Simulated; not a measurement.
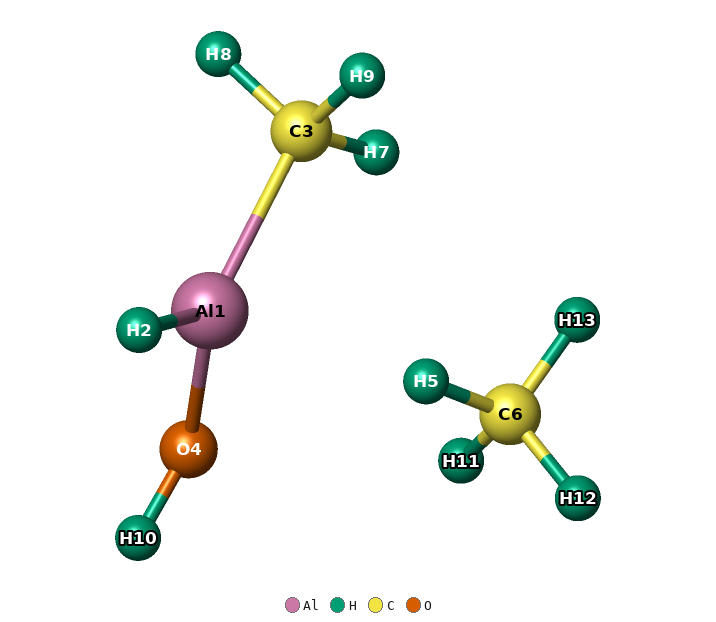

Harmonic vibrations computed with RKS PBE0-D4/def2-TZVP at a stationary point of the same level.

### Is this a minimum or a saddle point?

A minimum: no imaginary frequency, and the lowest mode lies at 71 cm⁻¹.

### List the wavenumbers.

33 modes: 71, 82, 85, 92, 99, 118, 196, 205, 358, 478, 549, 622, 679, 699, 732, 864, 1220, 1311, 1336, 1341, 1442, 1442, 1554, 1560, 1902, 3023, 3038, 3113, 3130, 3133, 3151, 3178, 3959 cm⁻¹.

Time and hardware: the PBE0-D4/def2-TZVP vibrational analysis behind this (13 atoms in its input) needed 2.2 min on 4 threads of Arm Neoverse V1. The host was shared with other jobs. The program was a development build.
